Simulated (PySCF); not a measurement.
# P2H3F2 (charge +1): core-level calculation

System: P2H3F2, charge +1, SMILES F[PH+](F)P.
Method: delta-SCF UKS SCAN, pcX-2 on the ionised atom, pcseg-1 elsewhere, spin-free X2C (PySCF 2.14.0).

Figures and captions count atoms from 1; the log counts them from 0 in places.

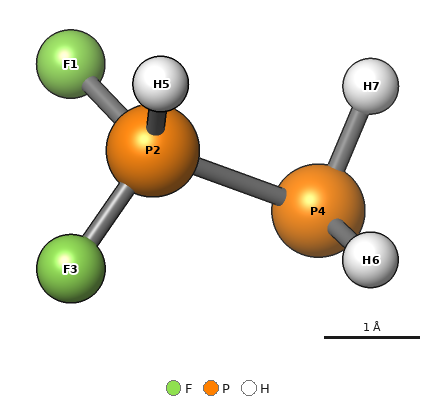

Figure 1. The structure as given in the input (ball-and-stick view, seen at a tilt; atoms are numbered from 1 in the order of the input). Bond lengths as drawn: F–P 1.55 Å, H–P 1.41 to 1.43 Å and P–P 2.16 Å.

Input file:
```
{"job": {"kind": "xps"}, "charge": 1, "multiplicity": 1}
F     -1.297221     1.399739    -0.493569
P     -0.694680     0.060442    -0.002421
F     -1.523114    -1.064487    -0.670297
P      1.348324    -0.076134    -0.700459
H     -1.046458    -0.006022     1.362297
H      1.526519    -1.215054     0.149389
H      1.721005     0.872560     0.305354
```

The first line tells a small driver script what to run in PySCF; the rest is the geometry in Å.

Hardware: 1 CPU thread, shared host.

Launched with:
```bash
OMP_NUM_THREADS=1 python <driver script> task.json out
```

Output:
```
ground state, core basis on atom 0 (F), 110 functions
  cycle   1  E = -885.46552449  |g| = 7.09e-01
  cycle   2  E = -885.17843618  |g| = 1.51e+00
  cycle   3  E = -885.55838456  |g| = 8.34e-02
  cycle   4  E = -885.55897475  |g| = 6.18e-02
  cycle   5  E = -885.55974879  |g| = 1.68e-02
  cycle   6  E = -885.55978772  |g| = 6.87e-03
  cycle   7  E = -885.55979869  |g| = 2.21e-03
  cycle   8  E = -885.55979771  |g| = 3.75e-04
  E(ground) = -885.59914701 Eh
hole in F 1s of atom 0
  cycle   1  E = -858.91956518  |g| = 2.58e+00
  cycle   2  E = -858.18341563  |g| = 2.36e+00
[... 8 cycles left out ...]
  E(ion) = -859.86615069 Eh   <S^2> = 0.7571   hole on atom = 1.000   binding energy = 700.230 eV
ground state, core basis on atom 1 (P), 121 functions
[... 7 cycles left out ...]
  E(ground) = -885.65973064 Eh
hole in P 1s of atom 1
[... 12 cycles left out ...]
  E(ion) = -806.21936430 Eh   <S^2> = 0.7518   hole on atom = 1.000   binding energy = 2161.682 eV
hole in P 2p of atom 1
[... 11 cycles left out ...]
  E(ion) = -880.23168308 Eh   <S^2> = 0.7540   hole on atom = 1.002   binding energy = 147.705 eV
  2p3/2 = 147.509 eV   2p1/2 = 148.410 eV
ground state, core basis on atom 3 (P), 121 functions
[... 7 cycles left out ...]
  E(ground) = -885.63245806 Eh
hole in P 1s of atom 3
[... 11 cycles left out ...]
  E(ion) = -806.34619445 Eh   <S^2> = 0.7522   hole on atom = 1.000   binding energy = 2157.489 eV
hole in P 2p of atom 3
[... 1 cycle left out ...]
  cycle   2  E = -879.77870592  |g| = 1.21e+00
  cycle   3  E = -880.23737507  |g| = 4.06e-01
  cycle   4  E = -880.31115136  |g| = 1.56e-01
  cycle   5  E = -880.31598508  |g| = 7.44e-02
  cycle   6  E = -880.31867926  |g| = 1.87e-02
  cycle   7  E = -880.31884150  |g| = 6.82e-03
  cycle   8  E = -880.31886847  |g| = 1.85e-03
  cycle   9  E = -880.31887180  |g| = 1.21e-03
  cycle  10  E = -880.31887278  |g| = 8.96e-04
  cycle  11  E = -880.31887277  |g| = 1.77e-04
  E(ion) = -880.33745367 Eh   <S^2> = 0.7537   hole on atom = 1.002   binding energy = 144.084 eV
  2p3/2 = 143.868 eV   2p1/2 = 144.764 eV
```

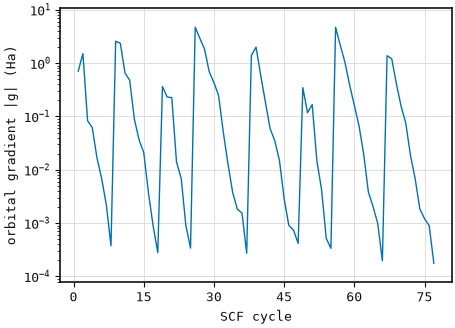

Figure 2. Convergence of the self-consistent field: orbital gradient |g| against the SCF cycle. All cycles printed in the log are drawn one after another.

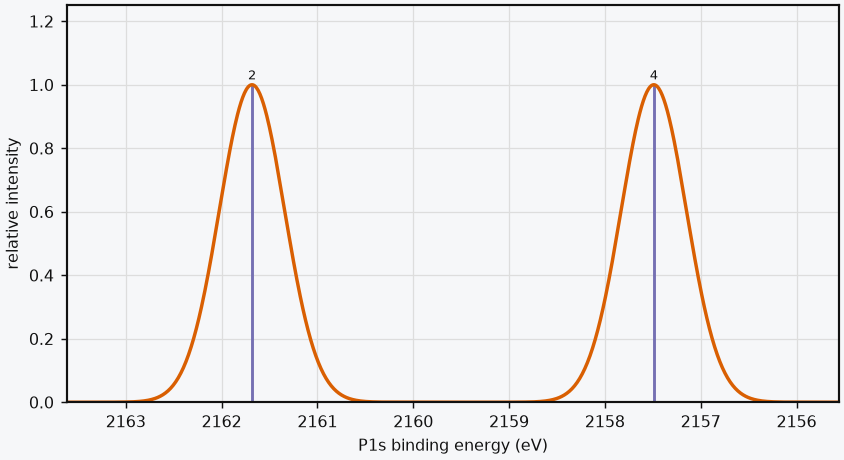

Figure 3. P1s binding energies by ΔSCF of the atoms computed, labelled by atom number, with a Gaussian envelope of 0.8 eV full width. They run from 2157.49 eV (atom 4) to 2161.68 eV (atom 2).

Results in brief:

```json
{"quantity": "outcome", "value": "converged"}
{"quantity": "wall time", "value": "13 s"}
{"quantity": "peak memory", "value": "0.45 GiB"}
```

Hardware used: one thread of Arm Neoverse V1. The machine was shared with other jobs.
